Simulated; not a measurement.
## BiCl3 monolayer in a perpendicular field

Wanted: the out-of-plane response of the BiCl3 monolayer. A positive field points along +c.

Method: plane-wave DFT, PBE-D3(BJ), built-in PAW.

## 1. Starting point

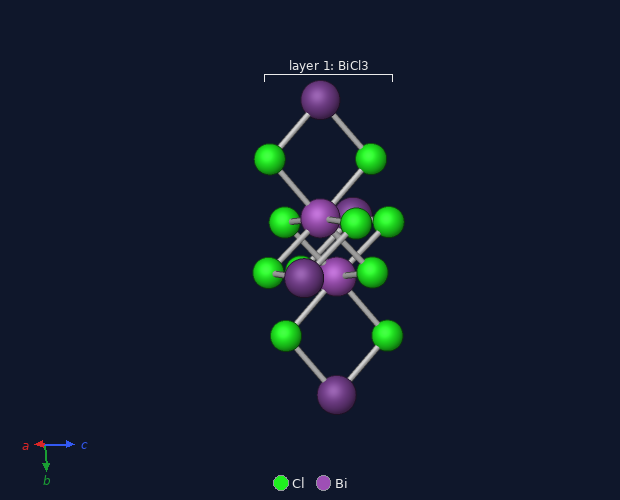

The starting structure, seen from the side, with the c axis across the page (chlorine green, bismuth purple). Some periodic images of atoms are drawn too.

The cell holds 8 atoms: 6 Cl and 2 Bi. Its edges and angles: a = 6.191 Å, b = 6.191 Å, c = 36.623 Å, α = 90.0°, β = 90.0°, γ = 120.0°. Vacuum lies along c.

Structure file:

```cif
data_structure
_symmetry_space_group_name_H-M 'P 1'
_symmetry_Int_Tables_number 1
_cell_length_a 6.1910
_cell_length_b 6.1910
_cell_length_c 36.6231
_cell_angle_alpha 90.000
_cell_angle_beta 90.000
_cell_angle_gamma 120.000
_cell_volume 1215.65
loop_
_atom_site_label
_atom_site_type_symbol
_atom_site_fract_x
_atom_site_fract_y
_atom_site_fract_z
_atom_site_occupancy
Cl1 Cl 0.64000 0.00000 0.46146 1
Cl2 Cl 0.00000 0.64000 0.46146 1
Cl3 Cl 0.36000 0.36000 0.46146 1
Bi4 Bi 0.33333 0.66667 0.50000 1
Bi5 Bi 0.66667 0.33333 0.50000 1
Cl6 Cl 0.36000 0.00000 0.53854 1
Cl7 Cl 0.00000 0.36000 0.53854 1
Cl8 Cl 0.64000 0.64000 0.53854 1
```

## 2. Relaxation

The starting cell is a guess, so the in-plane lattice and the atoms are relaxed first, with the slab cut off from its images along the normal.

Contents of input.yaml:

```yaml
crystal:
  lattice:
    - [6.191, 0.0, 0.0]
    - [-3.0955, 5.3615632748, 0.0]
    - [0.0, 0.0, 36.6230960004]
  atoms:
    - { symbol: Cl, position: [0.64, 0.0, 0.4614574366] }
    - { symbol: Cl, position: [0.0, 0.64, 0.4614574366] }
    - { symbol: Cl, position: [0.36, 0.36, 0.4614574366] }
    - { symbol: Bi, position: [0.3333333333, 0.6666666667, 0.5] }
    - { symbol: Bi, position: [0.6666666667, 0.3333333333, 0.5] }
    - { symbol: Cl, position: [0.36, 0.0, 0.5385425634] }
    - { symbol: Cl, position: [0.0, 0.36, 0.5385425634] }
    - { symbol: Cl, position: [0.64, 0.64, 0.5385425634] }
  periodic: [true, true, false]
kpoints:
  mp_grid: { grid: [6, 6, 1] }
hamiltonian:
  xc: pbe
  dispersion: d3bj
scf:
  occupations: { method: fermi_dirac, width: 0.05 }
  convergence: { dr2_threshold: 1.0e-09 }
relax:
  f_tol: 0.004
  max_steps: 90
  cell: {}
output:
  write_potential: true
  write_density: true
  volumetric_format: npy
```

On the command line:

```bash
dft run input.yaml --threads 2 --pin off --max-ram 3072MiB --backend cpu --events-out ev --progress --plain --runs-dir out
```

The runs that follow: single point, field 0; atoms held, field 0.1 V/Å; atoms held, field -0.1 V/Å; response, atoms held. Settings of the main run: cutoff 420 eV, 12×12×1 k-mesh, smearing width 0.02585 eV, 1 layers, stack BiCl3 monolayer.

**Question.** What will these runs give for the gap without field; and equivalent conductor thickness, atoms held?

The induced dipole equals that of a perfect conductor 4.22 Å thick, while the outer atoms lie 3.11 Å apart; an out-of-plane ε follows only once a thickness t is chosen, by 1 − 1/ε = 4.22 Å / t. The gap stays within 0.01 eV of 3.42 eV over the fields run, up to 0.1 V/Å in size. Semilocal functionals give gaps that are too small, and excitons are not included.

| Item | Value |
| --- | --- |
| gap without field | 3.42 eV |
| ionisation energy, upper face | 7.77 eV |
| electron affinity, upper face | 4.35 eV |
| equivalent conductor thickness, atoms held | 4.22 Å |

Spin-orbit coupling is left out, which matters for the bands of elements this heavy.

Wall times in the study that this comes from, which may hold more runs than are used here (PBE-D3(BJ), BiCl3, 8 atoms, cutoff 420 eV), all on 2 threads of Intel Xeon 6975P-C (Granite Rapids), shared host:

| run | k-mesh | runs | wall time |
| --- | --- | --- | --- |
| cell relaxation | 6×6×1 | 1 | 1.9 min |
| SCF, bands and DOS | 12×12×1 | 1 | 36 s |
| SCF and bands | 12×12×1 | 2 | 37 to 38 s each |

[Logs are printed without paths, hosts, clocks, repeated set-up lines and the standing remarks that a program may print on its own settings, such as how far it seeks lower states.]

[Hosts, paths, dates, database ids (printed as entryN), source tags and the programs' standing remarks are cut or masked in the printed files.]

[Maps of the electrostatic potential energy from the program leave out the sawtooth potential of an applied field or a dipole correction, so their vacuum need not be flat; planar profiles and work functions include it.]
